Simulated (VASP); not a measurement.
# Gap of CuI (Marshite), level by level, part 3 of 6

Wanted: bands and gap of CuI (Marshite) from one functional after another. LASPH is on for some levels and off for others; the table marks which. The start is a cell from a database of measured crystal structures.

VASP 6.6.1, plane waves and PAW; the level of theory is named at each step.

So far, least gap on mesh and path (eV): step 2 (bands, level LDA, k 4×4×4) 0.978; step 3 (bands, level PBE, k 4×4×4) 1.14; step 4 (bands, level r2SCAN, k 4×4×4) 1.61; step 5 (bands, level TB-mBJ, k 4×4×4) 2.20; step 6 (bands, level BLYP, k 4×4×4) 1.21.

The database entry behind the starting cell differs from later determinations by our own check (about 0.15 % long (mineral sample)), so it need not match the best structure at ambient conditions.

### 8. Bands with HSE06, k 4×4×4

This step: HSE06; plane waves and PAW (Cu, I) (VASP 6.6.1).

HSE06 mixes in a quarter of exact exchange at short range, at far higher cost; in semiconductors this cures much of the gap error, while metals seldom gain.

Contents of INCAR:

```
SYSTEM = CuI
PREC = Accurate
ENCUT = 400
EDIFF = 1E-06
NELM = 100
ISMEAR = 0
SIGMA = 0.02
LREAL = .FALSE.
ALGO = Normal
LHFCALC = .TRUE.
AEXX = 0.25
GGA = PE
HFSCREEN = 0.2
LASPH = .TRUE.
NBANDS = 15
PRECFOCK = Fast
LORBIT = 11
LWAVE = .FALSE.
LCHARG = .FALSE.
KPAR = 4
```

Contents of POSCAR:

```
CuI
1.0
    0.0000000000      3.0315000000      3.0315000000
    3.0315000000      0.0000000000      3.0315000000
    3.0315000000      3.0315000000      0.0000000000
Cu I
1 1
Direct
    0.2500000000      0.2500000000      0.2500000000
    0.0000000000      0.0000000000      0.0000000000
```

Contents of KPOINTS:

```
Automatic mesh
0
Gamma
4 4 4
0 0 0
```

Contents of KPOINTS_OPT:

```
Line mode
6
Line-mode
Reciprocal
  0.00000000   0.00000000   0.00000000 GAMMA
  0.50000000   0.00000000   0.50000000 X

  0.50000000   0.00000000   0.50000000 X
  0.50000000   0.25000000   0.75000000 W

  0.50000000   0.25000000   0.75000000 W
  0.37500000   0.37500000   0.75000000 K

  0.37500000   0.37500000   0.75000000 K
  0.00000000   0.00000000   0.00000000 GAMMA

  0.00000000   0.00000000   0.00000000 GAMMA
  0.50000000   0.50000000   0.50000000 L

  0.50000000   0.50000000   0.50000000 L
  0.62500000   0.25000000   0.62500000 U

  0.62500000   0.25000000   0.62500000 U
  0.50000000   0.25000000   0.75000000 W

  0.50000000   0.25000000   0.75000000 W
  0.50000000   0.50000000   0.50000000 L

  0.50000000   0.50000000   0.50000000 L
  0.37500000   0.37500000   0.75000000 K

  0.62500000   0.25000000   0.62500000 U
  0.50000000   0.00000000   0.50000000 X
```

The projector-augmented-wave data sets are Cu and I (PBE family, release 64).

The WAVECAR or CHGCAR of an earlier step is read.

Launch:

```sh
$ mpirun -np 4 vasp_std
```

Numbers of over 12 decimals in the logs are rounded to 6 here.

Output:

```text
[banner, memory and clock lines left out]
running    4 mpi-ranks, on    1 nodes
[...]
LDA part: xc-table for (Slater+PW92), standard interpolation
 found WAVECAR, reading the header
 POSCAR, INCAR and KPOINTS ok, starting setup
[...]
reading WAVECAR
 the WAVECAR file was read successfully
 initial charge from wavefunction
 entering main loop
       N       E                     dE             d eps       ncg     rms          rms(c)
DAV:   1    -0.651011324259E+01   -0.65101E+01   -0.71127E-01   337   0.323E+01    0.275E+00
DAV:   2    -0.643801501246E+01    0.72098E-01   -0.60737E-01   296   0.286E+01    0.265E+00
DAV:   3    -0.644882971881E+01   -0.10815E-01   -0.36419E-02   332   0.208E+00    0.178E+00
DAV:   4    -0.644788718113E+01    0.94254E-03   -0.63208E-03   310   0.286E+00    0.108E+00
[...]
DAV:   8    -0.644779991363E+01    0.39960E-05   -0.24565E-06   268   0.115E-02    0.143E-01
DAV:   9    -0.644779860795E+01    0.13057E-05   -0.69411E-07   211   0.176E-02    0.845E-02
DAV:  10    -0.644779830238E+01    0.30557E-06   -0.52976E-07   218   0.634E-03
   1 F= -.64477983E+01 E0= -.64477983E+01  d E =-.544874E-21
 Start KPOINTS_OPT (optional k-point list driver)
k-point batch [1-8\60]
       N       E                     dE             ncg
DAV:   1     0.873782017102E+03   -0.18251E+04      240
DAV:   2    -0.764818714440E+01   -0.88143E+03      240
DAV:   3    -0.723869521540E+02   -0.64739E+02      331
DAV:   4    -0.746753597863E+02   -0.22884E+01      310
DAV:   5    -0.747605920930E+02   -0.85232E-01      394
DAV:   6    -0.747620989107E+02   -0.15068E-02      353
DAV:   7    -0.747621181203E+02   -0.19210E-04      394
DAV:   8    -0.747621183516E+02   -0.23126E-06      274
[...]
k-point batch [57-60\60]
       N       E                     dE             ncg
DAV:   1     0.251411148943E+04   -0.17407E+04      120
DAV:   2     0.209530022283E+04   -0.41881E+03      120
DAV:   3     0.206635606598E+04   -0.28944E+02      176
DAV:   4     0.206546871395E+04   -0.88735E+00      169
DAV:   5     0.206543284543E+04   -0.35869E-01      201
DAV:   6     0.206543239951E+04   -0.44592E-03      169
DAV:   7     0.206543239327E+04   -0.62400E-05      208
DAV:   8     0.206543239318E+04   -0.87173E-07      144
```

Wall time 82 s (4 MPI ranks of Intel Xeon 6975P-C (Granite Rapids), shared host); peak memory 1 GiB; 5.4 min of CPU time.

OUTCAR, selected parts (step 8):

```text
 POSITION                                       TOTAL-FORCE (eV/Angst)
 -----------------------------------------------------------------------------------
      1.51575      1.51575      1.51575         0.000000     -0.000000     -0.000000
      0.00000      0.00000      0.00000        -0.000000      0.000000      0.000000
 -----------------------------------------------------------------------------------
    total drift:                               -0.000292     -0.000230     -0.000178

  FREE ENERGIE OF THE ION-ELECTRON SYSTEM (eV)
  ---------------------------------------------------
  free  energy   TOTEN  =        -6.4477983024 eV

  energy  without entropy=       -6.4477983024  energy(sigma->0) =       -6.44779830

[... 1 part as in an earlier step ...]

[... 2 further parts left out ...]
[key lines of the parts left out:]
E-fermi :   3.5969
```

The k-mesh is coarse for exact exchange; levels may shift by about 0.1 eV on a finer one.

Electronic bands along the path, in eV, zero at the valence-band top; v1 is the highest filled band, c1 the lowest empty one:

```
    point     v4     v3     v2     v1    c1    c2     c3     c4
        Γ  -2.48   0.00   0.00   0.00  2.61  6.32   6.32   6.32
        X  -2.40  -2.28  -1.94  -1.94  3.91  4.28  10.89  11.59
        W  -2.39  -2.37  -2.24  -1.69  5.91  6.16   7.54   7.72
        K  -2.46  -2.31  -2.00  -1.58  4.42  6.09   9.04   9.45
        Γ  -2.48   0.00   0.00   0.00  2.61  6.32   6.32   6.32
        L  -2.46  -2.41  -0.83  -0.83  3.61  6.83   6.83   8.84
        U  -2.46  -2.31  -2.00  -1.58  4.42  6.09   9.04   9.45
        W  -2.39  -2.37  -2.24  -1.69  5.91  6.16   7.54   7.72
        L  -2.46  -2.41  -0.83  -0.83  3.61  6.83   6.83   8.84
        K  -2.46  -2.31  -2.00  -1.58  4.42  6.09   9.04   9.45
jump to U  -2.46  -2.31  -2.00  -1.58  4.42  6.09   9.04   9.45
        X  -2.40  -2.28  -1.94  -1.94  3.91  4.28  10.89  11.59
```

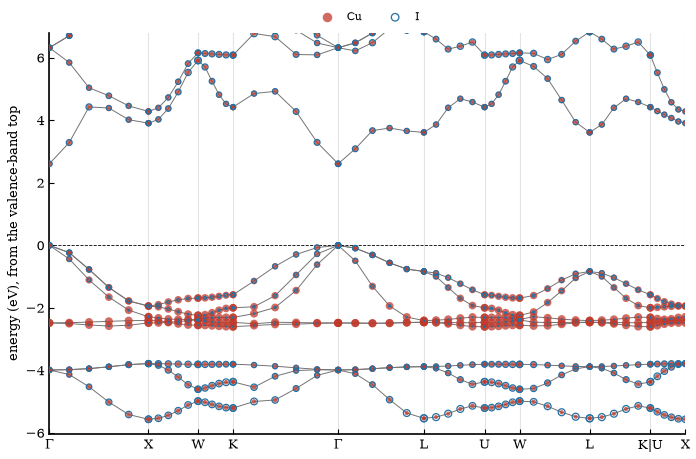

Electronic bands along the path; dots are coloured as in the legend, and their area grows with the weight.

The gap is 2.61 eV, direct at Γ. Against LDA that is +1.63 eV; this run took 10 times the core time, on fewer points of the path.

### 9. Dielectric constant for the exchange share

This step: PBE; plane waves and PAW (Cu, I) (VASP 6.6.1).

The share of exact exchange of the next level is the inverse of the dielectric constant, which this PBE response run supplies.

Contents of INCAR:

```
SYSTEM = CuI
PREC = Accurate
ENCUT = 400
EDIFF = 1E-08
NELM = 100
ISMEAR = 0
SIGMA = 0.01
LREAL = .FALSE.
ALGO = Normal
GGA = PE
NBANDS = 15
LORBIT = 11
LWAVE = .FALSE.
LCHARG = .FALSE.
KPAR = 4
LEPSILON = .TRUE.
```

POSCAR is that of step 8.

Contents of KPOINTS:

```
Automatic mesh
0
Gamma
9 9 9
0 0 0
```

Launch:

```sh
$ mpirun -np 4 vasp_std
```

Output:

```text
[... set-up lines as in an earlier step ...]
 entering main loop
       N       E                     dE             d eps       ncg     rms          rms(c)
DAV:   1     0.869784041501E+02    0.86978E+02   -0.63896E+03  1050   0.104E+03
DAV:   2    -0.653827453599E+00   -0.87632E+02   -0.80298E+02  1106   0.214E+02
DAV:   3    -0.562987982315E+01   -0.49761E+01   -0.49057E+01  1407   0.564E+01
DAV:   4    -0.577126354147E+01   -0.14138E+00   -0.14133E+00  1241   0.927E+00
DAV:   5    -0.577909834005E+01   -0.78348E-02   -0.78346E-02  1639   0.243E+00    0.528E+00
DAV:   6    -0.570318201466E+01    0.75916E-01   -0.28260E+00  1092   0.459E+01    0.339E+00
DAV:   7    -0.556162993829E+01    0.14155E+00   -0.67107E-01  1134   0.275E+01    0.168E+00
DAV:   8    -0.556349202741E+01   -0.18621E-02   -0.37160E-02  1686   0.272E+00    0.460E-01
DAV:   9    -0.556121461989E+01    0.22774E-02   -0.90056E-03  1337   0.284E+00    0.147E-01
DAV:  10    -0.556139488598E+01   -0.18027E-03   -0.62705E-04  1295   0.161E-01    0.393E-02
DAV:  11    -0.556139929677E+01   -0.44108E-05   -0.21260E-04  1358   0.423E-01    0.347E-02
DAV:  12    -0.556139735237E+01    0.19444E-05   -0.14046E-05  1680   0.693E-02    0.253E-02
DAV:  13    -0.556139576253E+01    0.15898E-05   -0.67389E-06  1457   0.781E-02    0.534E-03
DAV:  14    -0.556139645334E+01   -0.69081E-06   -0.26873E-06  1729   0.260E-02    0.489E-03
DAV:  15    -0.556139638089E+01    0.72447E-07   -0.81430E-08  1582   0.483E-03    0.296E-03
DAV:  16    -0.556139647938E+01   -0.98492E-07   -0.78302E-08  1659   0.649E-03    0.622E-04
DAV:  17    -0.556139648013E+01   -0.74851E-09   -0.65350E-09   672   0.602E-04
   1 F= -.55613965E+01 E0= -.55613965E+01  d E =-.192767E-53
 Linear response reoptimize wavefunctions to high precision
DAV:   1    -0.556139649437E+01   -0.14236E-07   -0.20541E-09  1144   0.409E-04
DAV:   2    -0.556139649439E+01   -0.24102E-10   -0.34690E-10   658   0.182E-04
 Linear response G [H, r] |phi>, progress :
  Direction:   1
       N       E                     dE             d eps       ncg     rms
RMM:   1    -0.639799242251E+02   -0.63980E+02    0.72078E+01  1549   0.181E+02
RMM:   2    -0.615456866999E+02    0.24342E+01   -0.84014E+00  1584   0.473E+01
RMM:   3    -0.638974713849E+02   -0.23518E+01   -0.75833E+00  1793   0.175E+01
RMM:   4    -0.640546645665E+02   -0.15719E+00   -0.64304E-01  1874   0.489E+00
RMM:   5    -0.640637408141E+02   -0.90762E-02   -0.28996E-02  1867   0.131E+00
RMM:   6    -0.640645249492E+02   -0.78414E-03   -0.26540E-03  1859   0.414E-01
RMM:   7    -0.640647350590E+02   -0.21011E-03   -0.57521E-04  1845   0.131E-01
RMM:   8    -0.640647574539E+02   -0.22395E-04   -0.27283E-04  1873   0.373E-02
RMM:   9    -0.640647372391E+02    0.20215E-04   -0.30763E-05  1835   0.110E-02
RMM:  10    -0.640647350883E+02    0.21508E-05   -0.49863E-06  1897   0.399E-03
RMM:  11    -0.640647343352E+02    0.75309E-06    0.30470E-06  1867   0.159E-03
RMM:  12    -0.640647344570E+02   -0.12186E-06    0.18947E-06  1717   0.835E-04
RMM:  13    -0.640647344825E+02   -0.25454E-07    0.16603E-06  1420   0.593E-04
RMM:  14    -0.640647350096E+02   -0.52708E-06   -0.36151E-06  1257   0.547E-04
RMM:  15    -0.640647345875E+02    0.42203E-06    0.60959E-07  1158   0.513E-04
RMM:  16    -0.640647344977E+02    0.89820E-07    0.14991E-06  1088   0.484E-04
RMM:  17    -0.640647343173E+02    0.18041E-06    0.33331E-06  1070   0.508E-04
 Linear response G [H, r] |phi>, progress :
  Direction:   2
       N       E                     dE             d eps       ncg     rms
RMM:   1    -0.623023371536E+02   -0.62302E+02    0.70349E+01  1552   0.181E+02
RMM:   2    -0.638873268837E+02   -0.15850E+01   -0.83153E+00  1591   0.451E+01
RMM:   3    -0.661585527280E+02   -0.22712E+01   -0.67762E+00  1802   0.163E+01
RMM:   4    -0.662976653514E+02   -0.13911E+00   -0.57059E-01  1885   0.459E+00
RMM:   5    -0.663062564613E+02   -0.85911E-02   -0.25510E-02  1864   0.122E+00
RMM:   6    -0.663069813156E+02   -0.72485E-03   -0.22776E-03  1866   0.394E-01
RMM:   7    -0.663071965717E+02   -0.21526E-03   -0.53809E-04  1860   0.123E-01
RMM:   8    -0.663072167812E+02   -0.20210E-04   -0.26883E-04  1869   0.356E-02
RMM:   9    -0.663071990205E+02    0.17761E-04   -0.53813E-05  1867   0.104E-02
RMM:  10    -0.663071955589E+02    0.34616E-05   -0.15449E-05  1876   0.374E-03
RMM:  11    -0.663071959971E+02   -0.43823E-06   -0.19377E-05  1875   0.143E-03
RMM:  12    -0.663071948453E+02    0.11518E-05   -0.77902E-06  1683   0.850E-04
RMM:  13    -0.663071954793E+02   -0.63394E-06   -0.14115E-05  1415   0.587E-04
RMM:  14    -0.663071948002E+02    0.67913E-06   -0.73237E-06  1270   0.570E-04
RMM:  15    -0.663071954251E+02   -0.62499E-06   -0.13576E-05  1164   0.529E-04
RMM:  16    -0.663071957124E+02   -0.28730E-06   -0.16446E-05  1099   0.517E-04
RMM:  17    -0.663071956056E+02    0.10689E-06   -0.15401E-05  1058   0.502E-04
RMM:  18    -0.663071952962E+02    0.30931E-06   -0.12336E-05  1088   0.516E-04
 Linear response G [H, r] |phi>, progress :
  Direction:   3
       N       E                     dE             d eps       ncg     rms
RMM:   1    -0.628934988626E+02   -0.62893E+02    0.85967E+01  1610   0.180E+02
RMM:   2    -0.524023232335E+02    0.10491E+02   -0.95852E+00  1543   0.583E+01
RMM:   3    -0.547095505792E+02   -0.23072E+01   -0.71741E+00  1725   0.202E+01
RMM:   4    -0.549392726856E+02   -0.22972E+00   -0.70065E-01  1835   0.542E+00
RMM:   5    -0.549527046743E+02   -0.13432E-01   -0.45428E-02  1839   0.152E+00
RMM:   6    -0.549534975796E+02   -0.79291E-03   -0.41895E-03  1839   0.437E-01
RMM:   7    -0.549536050444E+02   -0.10746E-03   -0.56654E-04  1818   0.149E-01
RMM:   8    -0.549536171255E+02   -0.12081E-04   -0.64333E-05  1833   0.474E-02
RMM:   9    -0.549536182823E+02   -0.11568E-05   -0.76360E-06  1824   0.151E-02
RMM:  10    -0.549536186792E+02   -0.39687E-06   -0.32919E-06  1856   0.506E-03
RMM:  11    -0.549536184866E+02    0.19266E-06   -0.12421E-07  1829   0.170E-03
RMM:  12    -0.549536184870E+02   -0.45233E-09    0.59883E-08  1706   0.655E-04
 Linear response to external field (no local field effect), progress :
  Direction:   1
       N       E                     dE             d eps       ncg     rms          rms(c)
RMM:   1    -0.462944707790E+00   -0.46294E+00    0.56954E-01  1585   0.183E+01
RMM:   2    -0.966546853187E+00   -0.50360E+00    0.89680E-02  1657   0.262E+00
RMM:   3    -0.992173880904E+00   -0.25627E-01    0.17139E-02  1707   0.103E+00
RMM:   4    -0.996464348172E+00   -0.42905E-02   -0.69234E-04  1817   0.400E-01
RMM:   5    -0.997000828347E+00   -0.53648E-03   -0.75793E-04  1784   0.130E-01
RMM:   6    -0.997023774609E+00   -0.22946E-04   -0.67639E-05  1830   0.419E-02
RMM:   7    -0.997025715345E+00   -0.19407E-05   -0.81592E-06  1833   0.147E-02
RMM:   8    -0.997025952487E+00   -0.23714E-06   -0.10206E-06  1807   0.540E-03
RMM:   9    -0.997026010303E+00   -0.57816E-07   -0.22461E-07  1725   0.198E-03
RMM:  10    -0.997026006082E+00    0.42202E-08    0.13984E-08  1600   0.788E-04
 change of polarisation eV/A/(eV/A) component  1 :     1.994     0.809     0.234
 dielectric tensor                  component  1 :     7.476     2.629     0.759
 Linear response to external field (no local field effect), progress :
  Direction:   2
       N       E                     dE             d eps       ncg     rms          rms(c)
RMM:   1    -0.503927701355E+00   -0.50393E+00    0.62166E-01  1596   0.181E+01
RMM:   2    -0.104141304024E+01   -0.53749E+00    0.88481E-02  1674   0.270E+00
RMM:   3    -0.106830664798E+01   -0.26894E-01    0.16901E-02  1720   0.105E+00
RMM:   4    -0.107295182457E+01   -0.46452E-02   -0.31208E-04  1801   0.391E-01
RMM:   5    -0.107354059904E+01   -0.58877E-03   -0.82236E-04  1799   0.133E-01
RMM:   6    -0.107356518711E+01   -0.24588E-04   -0.68637E-05  1831   0.414E-02
RMM:   7    -0.107356728686E+01   -0.20998E-05   -0.79731E-06  1818   0.146E-02
RMM:   8    -0.107356756711E+01   -0.28025E-06   -0.11260E-06  1799   0.531E-03
RMM:   9    -0.107356760826E+01   -0.41144E-07   -0.17829E-07  1705   0.195E-03
RMM:  10    -0.107356760722E+01    0.10383E-08    0.22881E-08  1621   0.769E-04
 change of polarisation eV/A/(eV/A) component  2 :     0.809     2.147    -0.343
 dielectric tensor                  component  2 :     2.628     7.973    -1.115
 Linear response to external field (no local field effect), progress :
  Direction:   3
       N       E                     dE             d eps       ncg     rms          rms(c)
RMM:   1    -0.324450103146E+00   -0.32445E+00    0.87928E-02  1548   0.156E+01
RMM:   2    -0.592242109879E+00   -0.26779E+00    0.38981E-02  1665   0.216E+00
RMM:   3    -0.607534920945E+00   -0.15293E-01    0.58194E-04  1692   0.777E-01
RMM:   4    -0.609165241400E+00   -0.16303E-02   -0.15591E-03  1788   0.271E-01
RMM:   5    -0.609308776837E+00   -0.14354E-03   -0.15085E-04  1754   0.741E-02
RMM:   6    -0.609313202166E+00   -0.44253E-05   -0.15996E-05  1783   0.253E-02
RMM:   7    -0.609313752847E+00   -0.55068E-06   -0.22299E-06  1799   0.873E-03
RMM:   8    -0.609313821339E+00   -0.68492E-07   -0.22776E-07  1778   0.305E-03
RMM:   9    -0.609313836986E+00   -0.15648E-07   -0.23328E-08  1659   0.106E-03
RMM:  10    -0.609313840326E+00   -0.33398E-08   -0.38861E-09  1509   0.401E-04
 change of polarisation eV/A/(eV/A) component  3 :     0.235    -0.344     1.219
 dielectric tensor                  component  3 :     0.763    -1.116     4.958
 Linear response to external field, progress :
  Direction:   1
       N       E                     dE             d eps       ncg     rms          rms(c)
RMM:   1    -0.428474763568E+00   -0.42847E+00    0.44607E-01  5575   0.173E+01
RMM:   2    -0.866743626544E+00   -0.43827E+00    0.72224E-02  5947   0.250E+00    0.138E+00
RMM:   3    -0.852015339019E+00    0.14728E-01   -0.38335E-03  5881   0.148E+00    0.807E-01
RMM:   4    -0.879979004111E+00   -0.27964E-01   -0.39714E-02  6124   0.132E+00    0.161E-01
RMM:   5    -0.891145121467E+00   -0.11166E-01   -0.44912E-03  6273   0.424E-01    0.476E-02
RMM:   6    -0.896592411736E+00   -0.54473E-02   -0.64834E-04  6333   0.156E-01    0.208E-02
RMM:   7    -0.896742869129E+00   -0.15046E-03    0.12449E-04  5946   0.649E-02    0.128E-02
RMM:   8    -0.897040109030E+00   -0.29724E-03   -0.80992E-05  5806   0.357E-02    0.729E-03
RMM:   9    -0.897295076821E+00   -0.25497E-03   -0.11158E-05  6418   0.164E-02    0.198E-03
RMM:  10    -0.897265940238E+00    0.29137E-04    0.73908E-07  6424   0.592E-03    0.930E-04
RMM:  11    -0.897256654460E+00    0.92858E-05   -0.93958E-07  6517   0.209E-03    0.601E-04
RMM:  12    -0.897261474769E+00   -0.48203E-05   -0.99754E-08  6595   0.764E-04    0.997E-05
RMM:  13    -0.897259899734E+00    0.15750E-05   -0.20206E-07  6488   0.347E-04    0.365E-05
RMM:  14    -0.897259427226E+00    0.47251E-06   -0.17787E-08  5748   0.120E-04    0.342E-05
RMM:  15    -0.897259476137E+00   -0.48911E-07   -0.24131E-08  3717   0.533E-05    0.109E-05
RMM:  16    -0.897259155347E+00    0.32079E-06   -0.24278E-10  2864   0.414E-05    0.633E-06
 change of polarisation eV/A/(eV/A) component  1 :     1.676     0.337     0.183
 dielectric tensor                  component  1 :     6.443     1.094     0.596
 Linear response to external field, progress :
  Direction:   2
       N       E                     dE             d eps       ncg     rms          rms(c)
RMM:   1    -0.428234880924E+00   -0.42823E+00    0.44847E-01  5580   0.173E+01
RMM:   2    -0.866765218208E+00   -0.43853E+00    0.72069E-02  5948   0.250E+00    0.138E+00
RMM:   3    -0.852013234003E+00    0.14752E-01   -0.37842E-03  5879   0.148E+00    0.808E-01
RMM:   4    -0.879995364816E+00   -0.27982E-01   -0.39750E-02  6123   0.132E+00    0.161E-01
RMM:   5    -0.891092306944E+00   -0.11097E-01   -0.45246E-03  6267   0.423E-01    0.480E-02
RMM:   6    -0.896596489072E+00   -0.55042E-02   -0.65961E-04  6348   0.156E-01    0.208E-02
RMM:   7    -0.896741795207E+00   -0.14531E-03    0.13585E-04  5946   0.631E-02    0.126E-02
RMM:   8    -0.897054227074E+00   -0.31243E-03   -0.99284E-05  5815   0.351E-02    0.714E-03
RMM:   9    -0.897298756242E+00   -0.24453E-03   -0.92011E-06  6426   0.162E-02    0.197E-03
RMM:  10    -0.897265982995E+00    0.32773E-04    0.21502E-06  6432   0.582E-03    0.886E-04
RMM:  11    -0.897257057275E+00    0.89257E-05   -0.84440E-07  6509   0.201E-03    0.587E-04
RMM:  12    -0.897261549195E+00   -0.44919E-05    0.62153E-08  6574   0.737E-04    0.970E-05
RMM:  13    -0.897260295151E+00    0.12540E-05   -0.14160E-07  6502   0.343E-04    0.321E-05
RMM:  14    -0.897259756758E+00    0.53839E-06   -0.40225E-09  5708   0.119E-04    0.355E-05
RMM:  15    -0.897259827687E+00   -0.70929E-07   -0.22047E-08  3729   0.530E-05    0.120E-05
RMM:  16    -0.897259516515E+00    0.31117E-06    0.20791E-11  2861   0.411E-05    0.442E-06
 change of polarisation eV/A/(eV/A) component  2 :     0.321     1.676     0.123
 dielectric tensor                  component  2 :     1.042     6.443     0.401
 Linear response to external field, progress :
  Direction:   3
       N       E                     dE             d eps       ncg     rms          rms(c)
RMM:   1    -0.428883198691E+00   -0.42888E+00    0.44199E-01  5575   0.173E+01
RMM:   2    -0.866714241069E+00   -0.43783E+00    0.72515E-02  5947   0.250E+00    0.138E+00
RMM:   3    -0.852025371449E+00    0.14689E-01   -0.39026E-03  5880   0.148E+00    0.807E-01
RMM:   4    -0.879992020872E+00   -0.27967E-01   -0.39776E-02  6124   0.132E+00    0.162E-01
RMM:   5    -0.891119574178E+00   -0.11128E-01   -0.45012E-03  6271   0.423E-01    0.478E-02
RMM:   6    -0.896599343777E+00   -0.54798E-02   -0.64280E-04  6362   0.155E-01    0.208E-02
RMM:   7    -0.896741492279E+00   -0.14215E-03    0.10719E-04  5974   0.607E-02    0.124E-02
RMM:   8    -0.897078942093E+00   -0.33745E-03   -0.11382E-04  5826   0.343E-02    0.682E-03
RMM:   9    -0.897302850217E+00   -0.22391E-03   -0.55767E-06  6391   0.159E-02    0.213E-03
RMM:  10    -0.897266507740E+00    0.36342E-04    0.37759E-06  6432   0.591E-03    0.860E-04
RMM:  11    -0.897256599864E+00    0.99079E-05   -0.28568E-07  6470   0.203E-03    0.559E-04
RMM:  12    -0.897260693789E+00   -0.40939E-05    0.16979E-08  6643   0.744E-04    0.858E-05
RMM:  13    -0.897260348132E+00    0.34566E-06   -0.12292E-07  6449   0.316E-04    0.365E-05
RMM:  14    -0.897259584170E+00    0.76396E-06    0.35790E-08  5621   0.115E-04    0.279E-05
RMM:  15    -0.897259687906E+00   -0.10374E-06   -0.23758E-08  3707   0.524E-05    0.688E-06
 change of polarisation eV/A/(eV/A) component  3 :     0.252     0.268     1.676
 dielectric tensor                  component  3 :     0.819     0.869     6.443
 Born effective charges drift removed
```

Elapsed: 52 s, on 4 MPI ranks; peak memory 1.2 GiB.

[end of part 3 of 6]

[Lines on the potential files, build, host, timing and source positions are cut from VASP's logs without a mark.]

[Logs are printed without paths, hosts, clocks, repeated set-up lines and the standing remarks that a program may print on its own settings, such as how far it seeks lower states.]

[Hosts, paths, dates, database ids (printed as entryN), source tags and the programs' standing remarks are cut or masked in the printed files.]

[A measured line is paired with the nearest computed mode of its activity, which favours agreement.]

[In band tables of VASP the shares of atoms and orbitals are scaled to a sum of 1 inside the atoms' spheres.]
